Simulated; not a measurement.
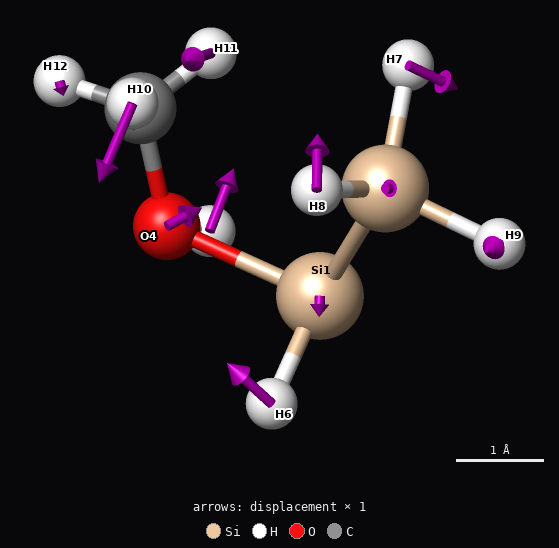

A relaxation of CH$_{8}$OSi$_{2}$ (started from a transition state, displaced along its imaginary mode). The starting structure is drawn; purple arrows show the displacements, at their true length. The two geometries are superimposed by the best rigid fit.

A ball-and-stick model, seen from a free direction.

These are results of RKS PBE0-D4/def2-TZVP, not measurements. Settings: force threshold 0.005 eV/Å; at most 200 steps.

### Atoms of which element are displaced furthest, and by how much?

Hydrogen: up to 1.01 Å, against 0.51 Å for oxygen.

### What did the optimiser do to the structure, and how much energy did it gain?

The largest move after the best rigid fit is that of an H atom, 1.01 Å. Largest moves by element: H 1.01 Å, O 0.51 Å, C 0.31 Å, Si 0.25 Å. Near-neighbour distances that change, for instance: H–Si 1.892 → 2.488 Å, H–O 0.831 → 0.963 Å, Si–Si 2.326 → 2.387 Å, C–O 1.470 → 1.436 Å. Bond angles that change, for instance: Si–O–H 69.5° → 109.4°, Si–Si–H 103.8° → 93.4°, Si–Si–O 105.7° → 95.9°. Over 25 accepted moves (30 points after the start) the energy falls by 123.1 kJ/mol. The largest force component goes from 9.1 to 0.0037 eV/Å. The line search rejected the trial steps at points 4, 7, 16, 19, 29 of the run, counted from 0. The forces were under the threshold at step 28 (counted from 0), but the run went on from there. The run took roughly 5 core-minutes on a shared host.
